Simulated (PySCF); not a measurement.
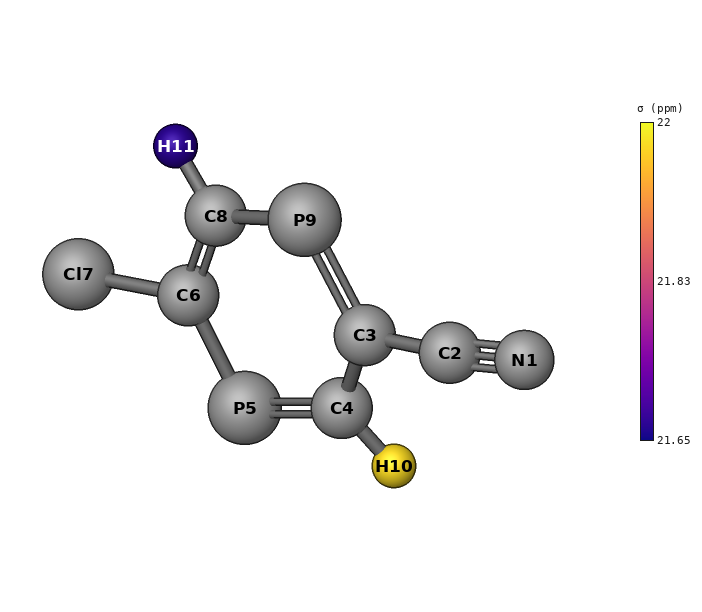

Atoms are coloured by their isotropic NMR shieldings (H only, the others grey). Geometry: a frame of a GFN2-xTB molecular-dynamics simulation, not a minimum. Properties computed with GIAO PBE0/pcSseg-1 NMR shielding, non-relativistic, gas phase (PySCF 2.14.0).

Give the isotropic NMR shieldings of the H atoms atom by atom.

```json
{"atom": "H10", "σ (ppm)": "21.97"}
{"atom": "H11", "σ (ppm)": "21.67"}
```

The PBE0/pcSseg-1 NMR shielding run behind this (11 atoms in its input) took 19 s on one thread (processor not recorded).
